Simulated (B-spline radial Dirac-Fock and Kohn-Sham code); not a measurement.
Rn²²⁺, configuration [Kr] 4d10 4f14 5s2 5p2. Computed with a B-spline radial atomic code: the impulse approximation on Dirac–Fock orbitals (average of configuration). Open shells are averaged over j.

What should this plot look like? Compton profiles of the subshells 4d5/2, 4f7/2, 5s1/2 and 5p1/2, per electron.

4d5/2: J(0) = 0.0666, half width 6.7 a.u., ⟨p⟩ = 10.4 a.u.; 4f7/2: J(0) = 0.0529, half width 8.7 a.u., ⟨p⟩ = 11.2 a.u.; 5s1/2: J(0) = 0.242, half width 1.5 a.u., ⟨p⟩ = 5.02 a.u.; 5p1/2: J(0) = 0.158, half width 2.6 a.u., ⟨p⟩ = 5.46 a.u. Of these the tallest at pz = 0 is 5s1/2.

The result:

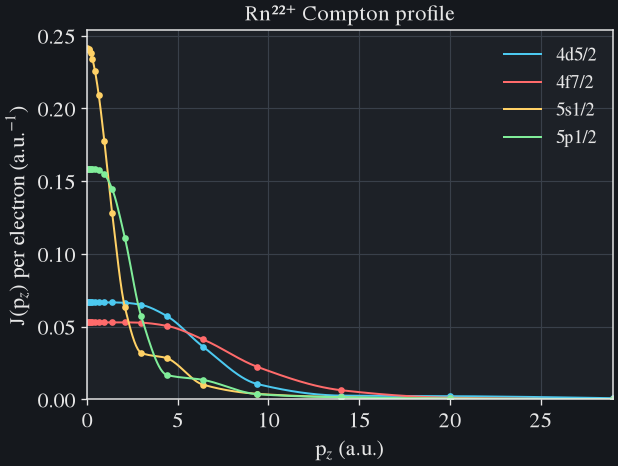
